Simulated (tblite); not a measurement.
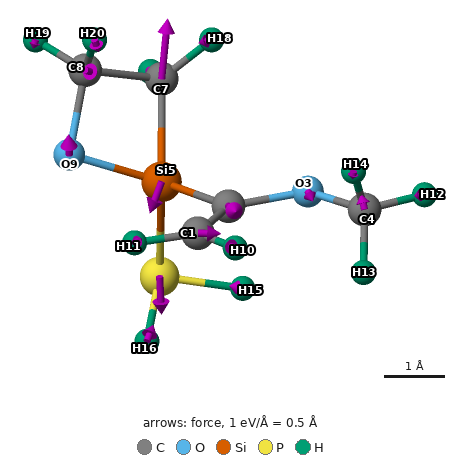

Starting geometry of C$_{5}$H$_{11}$O$_{2}$PSi with the computed forces as purple arrows. The picture is a ball-and-stick view, seen from a free direction.

Level of theory: GFN2-xTB geometry optimisation, gas phase in tblite 0.8.0. 

Q: What follows when this structure is relaxed?

A: It isn't relaxed: the largest force vector, on a C atom, is 2.08 eV/Å. The final displacements have little in common with the starting forces (cosine between the two patterns 0.10). The largest move after the best rigid fit is that of an H atom, 2.05 Å. Largest moves by element: H 2.05 Å, C 1.23 Å, O 0.90 Å, P 0.67 Å, Si 0.15 Å. Among the contacts that change: C–Si 1.838 → 1.915 Å, P–Si 2.189 → 2.244 Å, C–Si 1.854 → 1.902 Å, H–P 1.420 → 1.382 Å. Bond angles that change, for instance: O–C–Si 113.9° → 108.3°, C–C–Si 120.3° → 125.5°, Si–P–H 97.7° → 93.5°. Among other motions, torsion angles change about C–Si by about 70°, C–O by about 20°. The energy falls by 0.422 eV in 220 geometry steps. Cost: 3.9 s on 1 thread of Intel(R) Xeon(R) Platinum 8259CL CPU @ 2.50GHz, with other jobs on the host.
